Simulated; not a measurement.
# BiB: how the settings move a single-point run, part 2 of 2

How sensitive is a single-point run of BiB to its settings? A reference run comes first, then six runs with altered input. The cell is built on a prototype (rocksalt) and needn't be the phase found in nature.

Reference level DFT, PBEsol, plane waves, PAW. The steps go on from the part before.

## (7) Changed: occupations.method cold, occupations.width 0.05

File input.yaml:

```yaml
crystal:
  lattice:
    - [0.0, 2.6268329169, 2.6268329169]
    - [2.6268329169, 0.0, 2.6268329169]
    - [2.6268329169, 2.6268329169, 0.0]
  atoms:
    - { symbol: B, position: [0.0, 0.0, 0.0] }
    - { symbol: Bi, position: [0.5, 0.5, 0.5] }
kpoints:
  mp_grid: { grid: [6, 6, 6] }
hamiltonian:
  xc: pbesol
scf:
  occupations: { method: cold, width: 0.05 }
  n_extra_bands: 4
output:
  forces: true
  stress: true
  eigenvalues: true
```

On the command line:

```console
$ dft run input.yaml --threads 4 --pin off --max-ram 3686MiB --backend cpu --events-out ev --progress --plain --runs-dir out
```

The log of the run, shortened:

```text
Warning: RAYON_NUM_THREADS=4 ignored (pool sized by the plan → 4); use --threads N
scf.n_extra_bands = 4 over 9 filled bands (N_el = 18.0): the run solves 13 bands
[...]
Pseudopotentials: kind: paw
Pseudopotential: B, paw, valence charge 3, recommended cutoff 420 eV (normal), B.paw
Pseudopotential: Bi, paw, valence charge 15, recommended cutoff 420 eV (normal), Bi.paw
Functional definition: PBEsol
[...]
Crystal: 2 atoms, lattice volume = 36.252 Å³
Basis set: ecut = 420 eV, 725 PW (Γ), exchange–correlation on 50×50×50 points (8 copies of the dense FFT grid, shifted against one another)
Bands: 13, of which v1, the nominal top of the filled ones, is band 9 counted from 1 (8 counted from 0)
Symmetry: 48 space group operations
Space group: Fm-3m (ITA 225), of the structure as read, at distance tolerance 3.3e-5 Å
k-points: 16 of 216
[...]
SCF converged after 6 iterations
Stability not checked: this state was not tested for a lower state beside it, because cold or Methfessel-Paxton smearing, or corrected tetrahedra, fill the levels in a way that the test cannot read (fill_not_monotonic; see scf.lower_state_search)
Free energy (F): -12392.339030 eV
[...]
E sigma→0 (E₀):  -12392.338643 eV
Entropy (-TS):   -0.001160 eV (-0.580 meV/atom)
Fermi energy:    12.081615 eV
[...]
--- Forces (eV/Å), atoms counted from 1 ---
  atom   1  B     -0.00000000     0.00000000    -0.00000000
  atom   2  Bi     0.00000000    -0.00000000    -0.00000000
[...]
--- Stress (GPa, compression-positive) ---
       -2.092123      -0.000000       0.000000
        0.000000      -2.092123       0.000000
        0.000000       0.000000      -2.092123
  P = ⅓ Tr σ = -2.0921 GPa (-20.921 kbar)
--- Band table (eV; the first three rows and the last of 16) ---
  k-point 0: bands = ["-10.7065", "-10.7065", "-10.7065", "-10.6783", "-10.6783", "-2.1683", "11.9746", "11.9746", "11.9746", "12.2230", "18.6475", "18.6475", "18.6475"]
[...]
```

It took 0.43 s on 4 threads of an x86-64 CPU, shared host; peak memory 0.35 GiB.

Changing the smearing leaves the energy as it was (+0.1 meV/atom).

## (8) A run with other settings

File input.yaml:

```yaml
crystal:
  lattice:
    - [0.0, 2.6268329169, 2.6268329169]
    - [2.6268329169, 0.0, 2.6268329169]
    - [2.6268329169, 2.6268329169, 0.0]
  atoms:
    - { symbol: B, position: [0.0, 0.0, 0.0] }
    - { symbol: Bi, position: [0.5, 0.5, 0.5] }
kpoints:
  mp_grid: { grid: [6, 6, 6] }
hamiltonian:
  xc: pbesol
scf:
  occupations: { method: fermi_dirac, width: 0.02 }
  n_extra_bands: 4
  convergence: { dr2_threshold: 0.0001 }
  max_iter: 65
output:
  forces: true
  stress: true
  eigenvalues: true
```

On the command line:

```console
$ dft run input.yaml --threads 4 --pin off --max-ram 3686MiB --backend cpu --events-out ev --progress --plain --runs-dir out
```

The log of the run, shortened:

```text
Warning: scf.convergence.dr2_threshold = 1e-4 eV is looser than this run's default, which is 1e-7 eV or tighter. The error in the forces grows as the threshold's square root, so leave the key out unless less accurate forces are enough
Warning: output.stress: scf.convergence.dr2_threshold = 1e-4 eV is looser than the 2e-10 eV advised for a printed stress (1e-10 eV for each atom of the cell: 2). What an SCF threshold leaves in a stress goes as its square root, and in the free energy as the threshold itself, and one [...]
Warning: RAYON_NUM_THREADS=4 ignored (pool sized by the plan → 4); use --threads N
scf.n_extra_bands = 4 over 9 filled bands (N_el = 18.0): the run solves 13 bands
[...]
Pseudopotentials: kind: paw
Pseudopotential: B, paw, valence charge 3, recommended cutoff 420 eV (normal), B.paw
Pseudopotential: Bi, paw, valence charge 15, recommended cutoff 420 eV (normal), Bi.paw
Functional definition: PBEsol
[...]
Crystal: 2 atoms, lattice volume = 36.252 Å³
Basis set: ecut = 420 eV, 725 PW (Γ), exchange–correlation on 50×50×50 points (8 copies of the dense FFT grid, shifted against one another)
Bands: 13, of which v1, the nominal top of the filled ones, is band 9 counted from 1 (8 counted from 0)
Symmetry: 48 space group operations
Space group: Fm-3m (ITA 225), of the structure as read, at distance tolerance 3.3e-5 Å
k-points: 16 of 216
[...]
SCF iter   1: F=—  HF=-12392.345786 eV  |F-HF|=—  |Δ(HF+E_count)|=         —  Δρ=5.45e-3  dr2=1.80e-2  ethr=1.77e-3  ⟨swp⟩=5.8  Hψ=1069  notcnv=0
[...]
SCF iter   6: F=-12392.339817 eV  HF=-12392.339817 eV  |F-HF|=1.09e-11  |Δ(HF+E_count)|=   2.38e-8  Δρ=1.53e-6  dr2=4.99e-10  ethr=3.26e-10  ⟨swp⟩=1.5  Hψ=647  notcnv=0
[...]
SCF converged after 6 iterations
Free energy (F): -12392.339817 eV
[...]
E sigma→0 (E₀):  -12392.338789 eV
Entropy (-TS):   -0.002056 eV (-1.028 meV/atom)
Fermi energy:    12.074429 eV
[...]
--- Forces (eV/Å), atoms counted from 1 ---
  atom   1  B     -0.00000000     0.00000000    -0.00000000
  atom   2  Bi     0.00000000     0.00000000     0.00000000
[...]
--- Stress (GPa, compression-positive) ---
       -2.090842       0.000000      -0.000000
        0.000000      -2.090842       0.000000
        0.000000       0.000000      -2.090842
  P = ⅓ Tr σ = -2.0908 GPa (-20.908 kbar)
--- Band table (eV; the first three rows and the last of 16) ---
  k-point 0: bands = ["-10.7068", "-10.7068", "-10.7068", "-10.6786", "-10.6786", "-2.1684", "11.9746", "11.9746", "11.9746", "12.2229", "18.6475", "18.6475", "18.6475"]
[...]
```

Wall time 0.48 s (4 threads of an x86-64 CPU, shared host); peak memory 0.35 GiB.

## (9) Checking the result

The run converged and reported no error, with warnings (force scf threshold loose, stress scf threshold loose). Its log warns: «scf.convergence.dr2_threshold = 1e-4 eV is looser than this run's default, which is 1e-7 eV or tighter. The error in the forces grows as the threshold's square root ...»

The threshold asked is loose, but the program put off the close and ended at dr2 = 5.0e-10, so little accuracy was lost here.

The way back: delete scf.convergence.dr2_threshold (the default then holds).

Energy and cycle count are those of the reference, so the change (convergence setting) left the result and the number of cycles as they were.

## (10) Variant: eigensolver.kind dense

File input.yaml:

```yaml
crystal:
  lattice:
    - [0.0, 2.6268329169, 2.6268329169]
    - [2.6268329169, 0.0, 2.6268329169]
    - [2.6268329169, 2.6268329169, 0.0]
  atoms:
    - { symbol: B, position: [0.0, 0.0, 0.0] }
    - { symbol: Bi, position: [0.5, 0.5, 0.5] }
kpoints:
  mp_grid: { grid: [6, 6, 6] }
hamiltonian:
  xc: pbesol
scf:
  occupations: { method: fermi_dirac, width: 0.02 }
  n_extra_bands: 4
  eigensolver: { kind: dense }
output:
  forces: true
  stress: true
  eigenvalues: true
```

On the command line:

```console
$ dft run input.yaml --threads 4 --pin off --max-ram 3686MiB --backend cpu --events-out ev --progress --plain --runs-dir out
```

The log of the run, shortened:

```text
Warning: RAYON_NUM_THREADS=4 ignored (pool sized by the plan → 4); use --threads N
scf.n_extra_bands = 4 over 9 filled bands (N_el = 18.0): the run solves 13 bands
[...]
Pseudopotentials: kind: paw
Pseudopotential: B, paw, valence charge 3, recommended cutoff 420 eV (normal), B.paw
Pseudopotential: Bi, paw, valence charge 15, recommended cutoff 420 eV (normal), Bi.paw
Functional definition: PBEsol
[...]
Crystal: 2 atoms, lattice volume = 36.252 Å³
Basis set: ecut = 420 eV, 725 PW (Γ), exchange–correlation on 50×50×50 points (8 copies of the dense FFT grid, shifted against one another)
Bands: 13, of which v1, the nominal top of the filled ones, is band 9 counted from 1 (8 counted from 0)
Symmetry: 48 space group operations
Space group: Fm-3m (ITA 225), of the structure as read, at distance tolerance 3.3e-5 Å
k-points: 16 of 216
[...]
Eigensolver: Dense (16 Hₖ)
[...]
SCF iter   1: F=—  HF=-12392.345150 eV  |F-HF|=—  |Δ(HF+E_count)|=         —  Δρ=5.43e-3  dr2=1.73e-2  ethr=1.00e-1
[...]
SCF iter   6: F=-12392.339817 eV  HF=-12392.339817 eV  |F-HF|=2.67e-10  |Δ(HF+E_count)|=   6.44e-8  Δρ=1.05e-6  dr2=2.77e-10  ethr=5.16e-10
[...]
SCF converged after 6 iterations
Free energy (F): -12392.339817 eV
[...]
E sigma→0 (E₀):  -12392.338789 eV
Entropy (-TS):   -0.002056 eV (-1.028 meV/atom)
Fermi energy:    12.074436 eV
[...]
--- Forces (eV/Å), atoms counted from 1 ---
  atom   1  B     -0.00000000     0.00000000    -0.00000000
  atom   2  Bi     0.00000000    -0.00000000     0.00000000
[...]
--- Stress (GPa, compression-positive) ---
       -2.090941       0.000000      -0.000000
       -0.000000      -2.090941      -0.000000
        0.000000       0.000000      -2.090941
  P = ⅓ Tr σ = -2.0909 GPa (-20.909 kbar)
--- Band table (eV; the first three rows and the last of 16) ---
  k-point 0: bands = ["-10.7068", "-10.7068", "-10.7068", "-10.6785", "-10.6785", "-2.1684", "11.9746", "11.9746", "11.9746", "12.2230", "18.6475", "18.6475", "18.6475"]
[...]
```

Wall time 5.4 s (4 threads of an x86-64 CPU, shared host); peak memory 0.6 GiB.

Energy and cycle count are those of the reference, so the change (solver) left the result and the number of cycles as they were.

## (11) Side by side

What follows sums up all 2 parts.

| run | ending | energy change | pressure (GPa) | gap (eV) | force (eV/Å) | cycles | time |
| --- | --- | --- | --- | --- | --- | --- | --- |
| reference | converged | 0 | -2.1 | 0.00 | 0.00 | 6 | 0.61 s |
| 1: occupations.method methfessel_paxton, occupations.width 0.5 | converged | +2.3 meV/atom (σ→0) | -1.9 | 0.00 | 0.00 | 6 | 0.45 s |
| 2: occupations.method fixed, width left out | converged | +475.0 meV/atom (σ→0) | -2.3 | 0.00 | 0.00 | 7 | 0.49 s |
| 3: dispersion d3bj | converged | -359.3 meV/atom (offset of the dispersion model) | -5.4 | 0.00 | 0.00 | 6 | 0.44 s |
| 4: occupations.method cold, occupations.width 0.05 | converged | +0.1 meV/atom (σ→0) | -2.1 | 0.00 | 0.00 | 6 | 0.43 s |
| 5: dr2_threshold 0.0001 | converged | 0.0 meV/atom | -2.1 | 0.00 | 0.00 | 6 | 0.48 s |
| 6: eigensolver.kind dense | converged | 0.0 meV/atom | -2.1 | 0.00 | 0.00 | 6 | 5.4 s |

Times don't compare one to one where runs were asked for different outputs or read a saved state (see the inputs); cycles may leave out searches for a lower state.

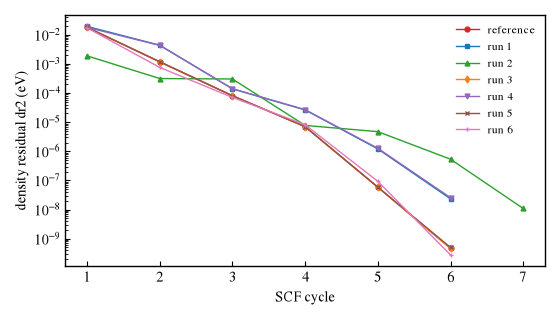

Residual by cycle in the longest SCF loop of each run; runs are numbered as in the table.

Run 2 forced a fixed filling on bands that overlap, as the log warns, so it is not on the ground state. Of the variants the dearest is «eigensolver.kind dense» (5.4 s), the cheapest «occupations.method cold, occupations.width 0.05» (0.43 s), on a shared host.
